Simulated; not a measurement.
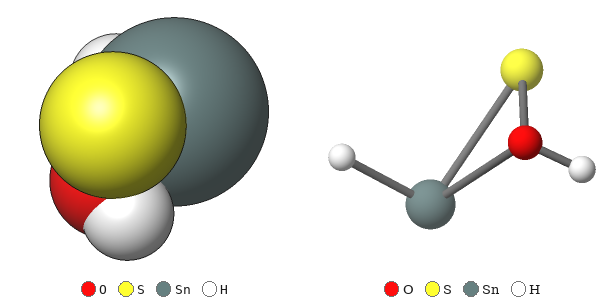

Both panels show the same species.

The computed structure is the end point of a PBE0-D4/def2-TZVP optimisation. No frequency run is at hand to confirm it as a minimum.

> Which formula does it have?

H2OSSn, 5 atoms: 2 hydrogen, 1 oxygen, 1 sulfur and 1 tin.

> How many bonds of each kind are drawn?

1 O–S, 1 Sn–H, 1 S–Sn, 1 O–H, 1 O–Sn. Sticks follow a distance rule.

> How many atoms are distinct by symmetry?

5: 1 O, 1 S, 1 Sn, 1 H, 1 H.

> Which point group does it belong to?

C1.

More results for the same structure follow; atom numbers are the same in all pictures, views and colours differ.

### Shape

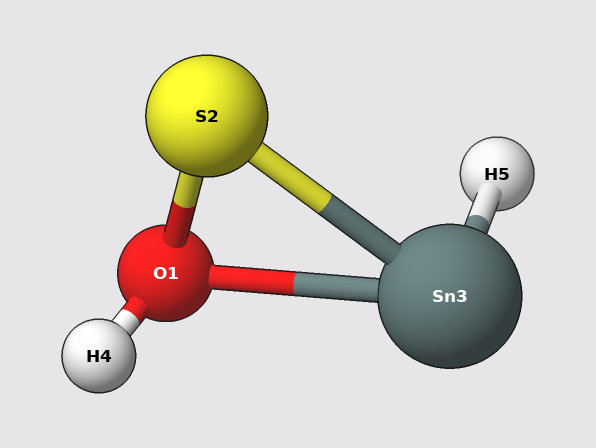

The atoms are numbered. No frequency run is at hand to confirm it as a minimum.

> Describe the coordination of atom 3.

Sn3 has 3 neighbours (O1 at 2.35, S2 at 2.50, H5 at 1.77 Å); the arrangement is trigonal pyramidal.

> Describe the coordination of atom 1.

O1 has 3 neighbours (S2 at 1.76, Sn3 at 2.35, H4 at 0.96 Å); the arrangement is trigonal pyramidal.

### Electronic properties

No frequency run is at hand to confirm it as a minimum. Level of theory: RKS PBE0-D4/def2-TZVPP, core potentials on Sn.

Computed properties:

- HOMO energy (Kohn–Sham orbital): −6.29 eV
- LUMO energy (Kohn–Sham orbital): −2.24 eV
- HOMO–LUMO gap: 4.05 eV

### Charges

The questions are on Mulliken charges. No frequency run is at hand to confirm it as a minimum. Properties computed with RKS PBE0-D4/def2-TZVP, core potentials on Sn.

> Which atom carries the highest charge (most positive or least negative)?

Sn3 (0.39 e).

> And the lowest?

O1 (−0.42 e).

List the Mulliken charges.

| atom | value (e) |
| --- | --- |
| O1 | −0.42 |
| S2 | −0.24 |
| Sn3 | 0.39 |
| H4 | 0.35 |
| H5 | −0.09 |

### Dipole moment

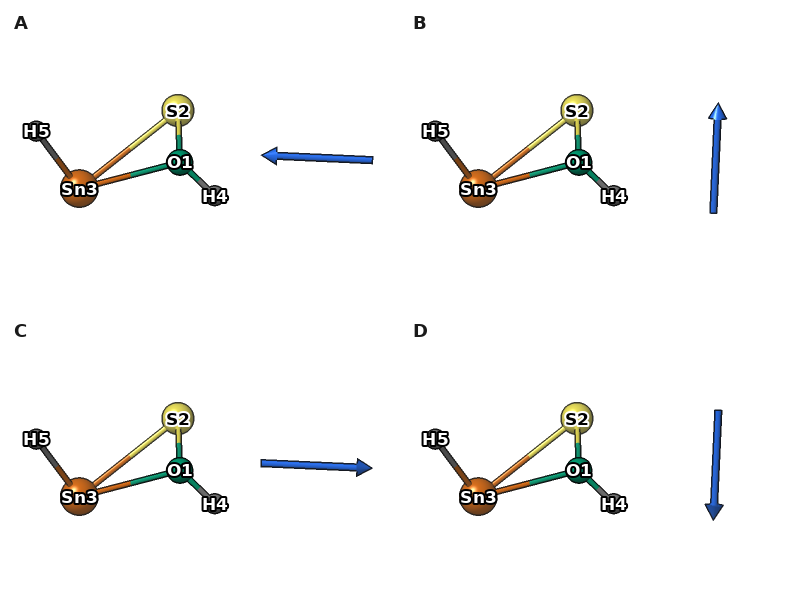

The same molecule four times, each with an arrow. No frequency run is at hand to confirm it as a minimum. Method: RKS PBE0-D4/def2-TZVP, core potentials on Sn.

> Which arrow points along the dipole moment, from the negative to the positive end?

D. The dipole moment is 2.27 D; it points from the side of S2 to the side of Sn3, H4 (the outermost atoms at the two ends).

Mulliken values depend strongly on the basis set and can even reverse the polarity of a bond.

Wall time of the runs with 5 atoms in the input: PBE0-D4/def2-TZVPP, 1.8 s; PBE0-D4/def2-TZVP, 15 s. They ran on 2 threads of AMD EPYC 7R32. Launch command: `dft run in.yaml --threads 2 --pin off --events-out ev --progress --plain --max-ram 4352MiB`. The times give a sense of scale, and aren't a controlled comparison. The hosts were shared, and the program was a development build.
